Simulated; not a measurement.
# V: a changed input and its effect

System: V (Im-3m, 1 atom in the cell).
Method of the first run: DFT PBEsol, scalar-relativistic, plane waves, PAW, spin-polarised.

Text and figures count atoms from 1; the logs count them from 0 in places.

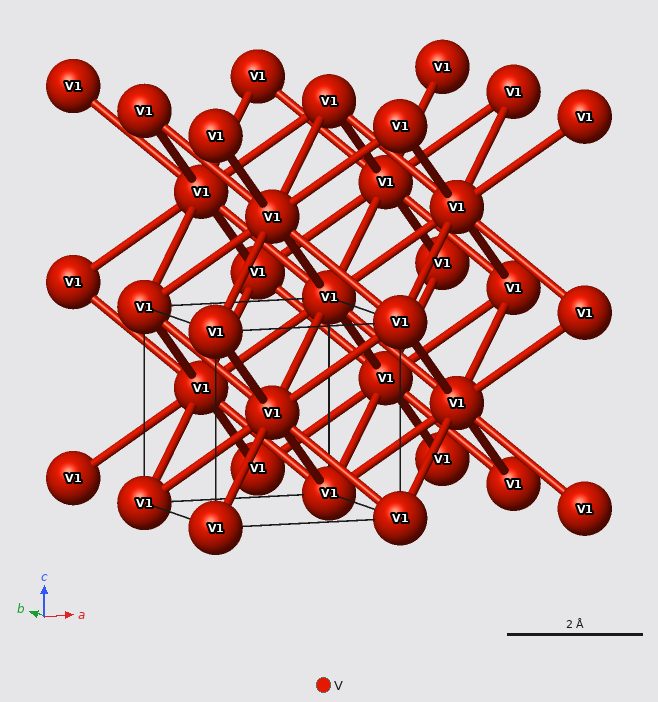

Fig. 1: The structure as given in the input (ball-and-stick view of the cell 2 times as large as that of the calculation, set on its symmetry axes, repeated 2 × 2 × 2, seen slightly off an axis; atoms are numbered from 1 in the order of the input). Near neighbours in the crystal (not all of them lie inside the picture): V has 8 V at 2.55 Å.

The input, the first run:
```yaml
crystal:
  lattice:
    - [-1.4726784907, 1.4726784907, 1.4726784907]
    - [1.4726784907, -1.4726784907, 1.4726784907]
    - [1.4726784907, 1.4726784907, -1.4726784907]
  atoms:
    - { symbol: V, position: [0.0, 0.0, 0.0], spin: 0.05 }
basis:
  ecutwfc: 600
  ecutrho_ratio: 5
kpoints:
  mp_grid: { grid: [20, 20, 20] }
hamiltonian:
  xc: pbesol
scf:
  occupations: { method: gaussian, width: 0.05 }
output:
  forces: true
  stress: true
  eigenvalues: true
  populations: true
magnetization:
  spin_polarized: true
```

Hardware: 4 threads of an x86-64 CPU, shared host.

Output, shortened to warnings, some set-up lines, iterations and results (the first run):
```
WARN: the starting moments were not kept: the SCF closed with an absolute magnetisation of 1.9e-7 μB, where they sum to 0.05 μB in size (1 site). That is at most 0.1 of that sum. Measured as dr2_m measures the in/out step, that magnetisation stands 1.0e-14 eV from none, at or under the dr2_threshold of 1.0e-7 eV: it is no larger than a step whose dr2_m would equal this threshold. The system may …
Basis set: ecut = 600 eV, 429 PW (Γ), exchange–correlation on 48×48×48 points (8 copies of the dense FFT grid, shifted against one another)
Symmetry: 48 space group operations
k-points: 256 of 8000
Initial density: superposition of atomic densities (chi_scale 0.1, normalization cell)
[...]
SCF iter   1: F=—  HF=-2886.068305 eV  |F-HF|=—  |Δ(HF+E_count)|=         —  Δρ=6.56e-2 (↑6.56e-2 ↓5.98e-2)  dr2=1.80e0  dr2_m=1.31e-3  M=0.010 μB ∫|m|=0.010 μB  β_m=0.30  …
SCF iter   2: F=—  HF=-2884.939548 eV  |F-HF|=—  |Δ(HF+E_count)|=    1.13e0  Δρ=1.65e-2 (↑1.65e-2 ↓1.39e-2)  dr2=9.57e-2  dr2_m=5.23e-4  M=0.012 μB ∫|m|=0.012 μB  β_m=0.34  …
SCF iter   3: F=—  HF=-2885.006327 eV  |F-HF|=—  |Δ(HF+E_count)|=   6.68e-2  Δρ=9.44e-3 (↑7.89e-3 ↓9.44e-3)  dr2=1.29e-2  dr2_m=2.14e-4  M=0.010 μB ∫|m|=0.010 μB  β_m=0.62  …
SCF iter   4: F=—  HF=-2885.244174 eV  |F-HF|=—  |Δ(HF+E_count)|=   2.38e-1  Δρ=4.89e-3 (↑4.22e-3 ↓4.89e-3)  dr2=7.53e-3  dr2_m=2.07e-5  M=0.007 μB ∫|m|=0.007 μB  β_m=0.81  …
SCF iter   5: F=—  HF=-2885.290809 eV  |F-HF|=—  |Δ(HF+E_count)|=   4.66e-2  Δρ=1.71e-3 (↑1.29e-3 ↓1.71e-3)  dr2=9.14e-4  dr2_m=7.45e-6  M=0.004 μB ∫|m|=0.004 μB  β_m=0.70  …
SCF iter   6: F=—  HF=-2885.291649 eV  |F-HF|=—  |Δ(HF+E_count)|=   8.40e-4  Δρ=1.49e-4 (↑1.46e-4 ↓1.49e-4)  dr2=2.75e-7  dr2_m=2.36e-6  M=0.002 μB ∫|m|=0.002 μB  β_m=0.85  …
SCF iter   7: F=—  HF=-2885.291654 eV  |F-HF|=—  |Δ(HF+E_count)|=   4.66e-6  Δρ=1.13e-4 (↑4.53e-5 ↓1.13e-4)  dr2=2.11e-6  dr2_m=2.79e-7  M=0.001 μB ∫|m|=0.001 μB  β_m=0.93  …
SCF iter   8: F=—  HF=-2885.291653 eV  |F-HF|=—  |Δ(HF+E_count)|=   5.11e-7  Δρ=3.66e-5 (↑3.66e-5 ↓3.35e-5)  dr2=5.53e-7  dr2_m=1.40e-9  M=0.000 μB ∫|m|=0.000 μB  β_m=0.96  …
SCF iter   9: F=—  HF=-2885.291653 eV  |F-HF|=—  |Δ(HF+E_count)|=   1.53e-7  Δρ=9.31e-6 (↑9.31e-6 ↓5.54e-6)  dr2=2.34e-8  dr2_m=8.82e-10  M=0.000 μB ∫|m|=0.000 μB  β_m=0.98  …
SCF iter  10: F=—  HF=-2885.291653 eV  |F-HF|=—  |Δ(HF+E_count)|=   1.18e-8  Δρ=1.65e-6 (↑1.65e-6 ↓1.04e-6)  dr2=7.90e-10  dr2_m=1.94e-11  M=0.000 μB ∫|m|=0.000 μB  β_m=0.99  …
SCF iter  11: F=-2885.291653 eV  HF=-2885.291653 eV  |F-HF|=3.64e-12  |Δ(HF+E_count)|=  2.70e-10  Δρ=1.04e-7 (↑1.04e-7 ↓9.06e-8)  dr2=4.26e-12  dr2_m=7.42e-15  M=-0.000 μB …
SCF 1 converged in 11 iterations: F = -2885.291653 eV  dr2 = 4.26e-12
WARN: the starting moments were not kept: the SCF closed with an absolute magnetisation of 1.9e-7 μB, where they sum to 0.05 μB in size (1 site). That is at most 0.1 of that sum. Measured as dr2_m measures the in/out step, that magnetisation stands 1.0e-14 eV from none, at or under the …
SCF converged after 11 iterations
Magnetization: -0.0000 μB (6.5000 up, 6.5000 down)
Absolute magnetization: 0.0000 μB (∫|ρ↑−ρ↓|, with the PAW one-centre terms)
Spin contamination: 0.0000 ħ² per cell (⟨S²⟩ above its minimum at these occupations)
Per-site moments (μB) at R_I (Å): [(-1.189317849111216e-7, 1.0521860122563282)]
Free energy (F): -2885.291653 eV
Harris-Foulkes:  -2885.291653 eV  (|F-HF|=3.64e-12)
Internal energy: -2885.289323 eV  (E = F + TS)
E sigma→0 (E₀):  -2885.290488 eV
Entropy (-TS):   -0.002331 eV (-2.331 meV/atom)
Fermi energy:    17.414387 eV
--- Per-component energies (eV) ---
  E_band       = -131.207945
  E_kinetic    = 337.793805
  E_local      = -856.945070  (includes V_loc(G=0)·N_el)
  E_nonlocal   = -43.718622
  E_hartree    = 397.561592
  E_xc         = -130.003981
  E_vxc        = -165.565549  (∫ρ·V_xc dr)
  E_paw        = -1086.706188  (= ΣΔE_a)
  E_vpaw       = -197.895796  (= ΣTr[D̂ρ^β])
[...]
```

For the second run the input was changed thus:
```diff
-    - [-1.4726784907, 1.4726784907, 1.4726784907]
-    - [1.4726784907, -1.4726784907, 1.4726784907]
-    - [1.4726784907, 1.4726784907, -1.4726784907]
+    - [-1.51, 1.51, 1.51]
+    - [1.51, -1.51, 1.51]
+    - [1.51, 1.51, -1.51]
-    - { symbol: V, position: [0.0, 0.0, 0.0], spin: 0.05 }
+    - { symbol: V, position: [0.0, 0.0, 0.0], spin: 1.0 }
```

Predict how the results change.

With the same functional and potentials, the second run lies 27.9 meV per atom higher. The pressure goes from 2.70 to −10.85 GPa. The volume per atom goes from 12.78 to 13.77 Å³. The number of SCF iterations is the same. The plane waves at Γ go from 429 to 459.

Output, shortened to warnings, some set-up lines, iterations and results (the second run):
```
WARN: the starting moments were not kept: the SCF closed with an absolute magnetisation of 2.6e-6 μB, where they sum to 1 μB in size (1 site). That is at most 0.1 of that sum. Measured as dr2_m measures the in/out step, that magnetisation stands 3.4e-12 eV from none, at or under the dr2_threshold of 1.0e-7 eV: it is no larger than a step whose dr2_m would equal this threshold. The system may hold …
Basis set: ecut = 600 eV, 459 PW (Γ), exchange–correlation on 48×48×48 points (8 copies of the dense FFT grid, shifted against one another)
Symmetry: 48 space group operations
k-points: 256 of 8000
Initial density: superposition of atomic densities (chi_scale 0.1, normalization cell)
[...]
SCF iter   1: F=—  HF=-2886.210834 eV  |F-HF|=—  |Δ(HF+E_count)|=         —  Δρ=1.21e-1 (↑1.21e-1 ↓3.28e-2)  dr2=1.78e0  dr2_m=5.44e-1  M=0.145 μB ∫|m|=0.145 μB  β_m=0.30  …
SCF iter   2: F=—  HF=-2885.059502 eV  |F-HF|=—  |Δ(HF+E_count)|=    1.15e0  Δρ=5.16e-2 (↑5.16e-2 ↓3.65e-2)  dr2=8.23e-2  dr2_m=2.29e-1  M=0.192 μB ∫|m|=0.192 μB  β_m=0.37  …
SCF iter   3: F=—  HF=-2885.088668 eV  |F-HF|=—  |Δ(HF+E_count)|=   2.92e-2  Δρ=2.93e-2 (↑2.00e-2 ↓2.93e-2)  dr2=1.23e-2  dr2_m=7.27e-2  M=0.159 μB ∫|m|=0.159 μB  β_m=0.69  …
SCF iter   4: F=—  HF=-2885.263483 eV  |F-HF|=—  |Δ(HF+E_count)|=   1.75e-1  Δρ=2.85e-3 (↑2.85e-3 ↓2.51e-3)  dr2=4.47e-4  dr2_m=6.81e-4  M=0.053 μB ∫|m|=0.053 μB  β_m=0.82  …
SCF iter   5: F=—  HF=-2885.263728 eV  |F-HF|=—  |Δ(HF+E_count)|=   2.44e-4  Δρ=1.11e-3 (↑8.92e-4 ↓1.11e-3)  dr2=1.30e-5  dr2_m=1.22e-4  M=0.026 μB ∫|m|=0.026 μB  β_m=0.91  …
SCF iter   6: F=—  HF=-2885.263740 eV  |F-HF|=—  |Δ(HF+E_count)|=   1.21e-5  Δρ=9.05e-4 (↑9.05e-4 ↓3.41e-4)  dr2=1.10e-4  dr2_m=3.07e-5  M=0.013 μB ∫|m|=0.013 μB  β_m=0.95  …
SCF iter   7: F=—  HF=-2885.263782 eV  |F-HF|=—  |Δ(HF+E_count)|=   4.21e-5  Δρ=1.68e-4 (↑1.68e-4 ↓1.52e-4)  dr2=2.02e-7  dr2_m=3.19e-6  M=0.003 μB ∫|m|=0.003 μB  β_m=0.98  …
SCF iter   8: F=—  HF=-2885.263783 eV  |F-HF|=—  |Δ(HF+E_count)|=   1.01e-6  Δρ=3.42e-5 (↑3.42e-5 ↓1.84e-5)  dr2=3.46e-7  dr2_m=1.18e-8  M=0.000 μB ∫|m|=0.000 μB  β_m=0.99  …
SCF iter   9: F=—  HF=-2885.263783 eV  |F-HF|=—  |Δ(HF+E_count)|=   1.22e-7  Δρ=3.24e-6 (↑3.24e-6 ↓1.27e-6)  dr2=8.12e-10  dr2_m=5.76e-10  M=0.000 μB ∫|m|=0.000 μB  β_m=0.99  …
SCF iter  10: F=—  HF=-2885.263783 eV  |F-HF|=—  |Δ(HF+E_count)|=  6.52e-10  Δρ=4.71e-7 (↑3.24e-7 ↓4.71e-7)  dr2=6.95e-11  dr2_m=3.13e-12  M=-0.000 μB ∫|m|=0.000 μB  β_m=1.00 …
SCF iter  11: F=-2885.263783 eV  HF=-2885.263783 eV  |F-HF|=1.82e-12  |Δ(HF+E_count)|=  2.46e-11  Δρ=1.05e-7 (↑1.05e-7 ↓4.93e-8)  dr2=2.42e-12  dr2_m=2.52e-13  M=-0.000 μB …
SCF 1 converged in 11 iterations: F = -2885.263783 eV  dr2 = 2.42e-12
WARN: the starting moments were not kept: the SCF closed with an absolute magnetisation of 2.6e-6 μB, where they sum to 1 μB in size (1 site). That is at most 0.1 of that sum. Measured as dr2_m measures the in/out step, that magnetisation stands 3.4e-12 eV from none, at or under the dr2_threshold …
SCF converged after 11 iterations
Magnetization: -0.0000 μB (6.5000 up, 6.5000 down)
Absolute magnetization: 0.0000 μB (∫|ρ↑−ρ↓|)
Spin contamination: 0.0000 ħ² per cell (⟨S²⟩ above its minimum at these occupations)
Per-site moments (μB) at R_I (Å): [(-2.060328711641087e-6, 1.0788511467644646)]
Free energy (F): -2885.263783 eV
Harris-Foulkes:  -2885.263783 eV  (|F-HF|=1.82e-12)
Internal energy: -2885.261250 eV  (E = F + TS)
E sigma→0 (E₀):  -2885.262517 eV
Entropy (-TS):   -0.002533 eV (-2.533 meV/atom)
Fermi energy:    15.955653 eV
--- Per-component energies (eV) ---
  E_band       = -150.701459
  E_kinetic    = 335.500395
  E_local      = -909.696390  (includes V_loc(G=0)·N_el)
  E_nonlocal   = -44.125712
  E_hartree    = 414.591562
  E_xc         = -129.239303
  E_vxc        = -164.538022  (∫ρ·V_xc dr)
  E_paw        = -1086.179834  (= ΣΔE_a)
  E_vpaw       = -197.024813  (= ΣTr[D̂ρ^β])
  E_aug_tail   = 0.000023  (compensation charges beyond the density's cutoff)
[...]
```

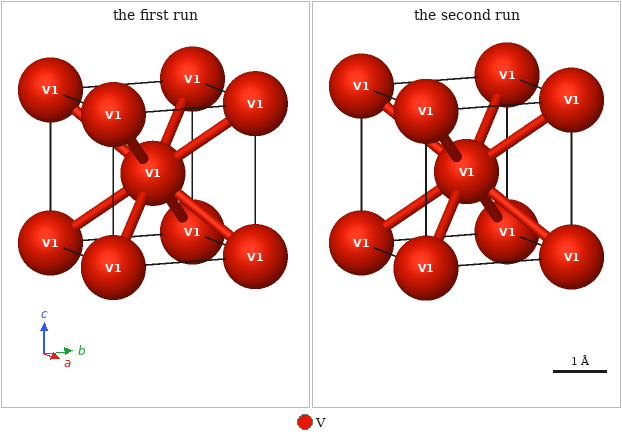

Fig. 2: The two input geometries at one scale (ball-and-stick view of the cell 2 times as large as that of the calculation, set on its symmetry axes, seen slightly off an axis). No atom moves by more than 0.005 Å relative to the cell. The volume changes by +7.8 %, with a = b = c 2.945 → 3.020 Å (+2.5 %). Among the contacts that change: V1–V1 2.551 → 2.615 Å.

The two runs side by side:

| quantity | the first run | the second run |
| --- | --- | --- |
| outcome | converged | converged |
| free energy per atom (eV) | −2885.2917 | −2885.2638 |
| energy per atom, smearing taken to zero (eV) | −2885.2905 | −2885.2625 |
| net moment of the cell (μB) | 0.00 | 0.00 |
| absolute moment of the cell (μB) | 0.00 | 0.00 |
| pressure (GPa) | 2.70 | −10.85 |
| volume per atom (Å³) | 12.78 | 13.77 |
| largest force (eV/Å) | 0.000 | 0.000 |
| SCF iterations | 11 | 11 |
| irreducible k-points | 256 | 256 |
| plane waves at Γ | 429 | 459 |
| wall time (shared host) | 3.8 s | 3.5 s |

For both runs: Warnings: some starting moments were not kept. For the second run: The cell is under a tension of 10.8 GPa at this level, so it is not at its equilibrium volume.
